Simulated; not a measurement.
**Ligand exchange: C2H2BrF + C4H7ClSi → C2H2ClF + C4H7BrSi**

Species: C2H2BrF `C=C(F)Br`, singlet; C4H7ClSi `C=C[SiH](Cl)C=C`, singlet; C2H2ClF `C=C(F)Cl`, singlet; C4H7BrSi `C=C[SiH](Br)C=C`, singlet. The partners trade Br for Cl: C–Br and Si–Cl bonds give way to C–Cl and Si–Br.

Shapes, held fixed at every level: PBE0-D4/def2-TZVP. Flexible molecules stand in one conformer, not always the lowest. Programs: an electronic-structure code. Electronic energies: no zero-point or thermal term.

| level | kind | ΔE (kJ/mol) | less CCSD(T)/def2-TZVPP |
| --- | --- | --- | --- |
| HF/def2-TZVPP | Hartree–Fock | +1.4 | -2.5 |
| r2SCAN-D4/def2-TZVPP | meta-GGA | +0.9 | -3.0 |
| B3LYP-D4/def2-TZVPP | global hybrid | +2.9 | -1.0 |
| wB97X-V/def2-TZVPP | range-separated hybrid | +1.7 | -2.2 |
| B2PLYP/def2-TZVPP | double hybrid | +3.4 | -0.5 |
| MP2/def2-TZVPP | perturbation theory | +3.6 | -0.3 |
| CCSD(T)/def2-TZVPP | coupled cluster or CI | +3.9 | 0.0 |

The highest level, CCSD(T)/def2-TZVPP, gives ΔE = +3.9 kJ/mol; the levels span +0.9 to +3.9. That is about zero within the method's error. The column of differences is taken from that level and isn't an error. No measured value is set beside it here. Relativity is left out for Br. Outer-core shells of Br are correlated in most correlated rows, in sets that cover them unevenly.

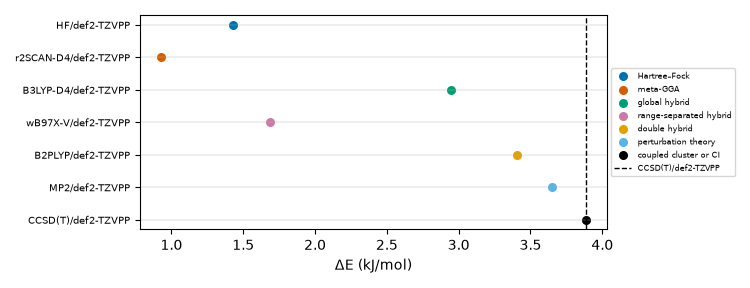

The values of the table, level by level.

Cost: 22 timed runs behind this (inputs of 6 to 13 atoms) needed 2.5 to 85 s of wall time each (median 5.4 s), on 2 threads of AMD EPYC 7R13 (where recorded), plus one NVIDIA H100 GPU for 12 of the runs. Some hosts and some GPUs were shared, so the times are rough. The program was a development build.
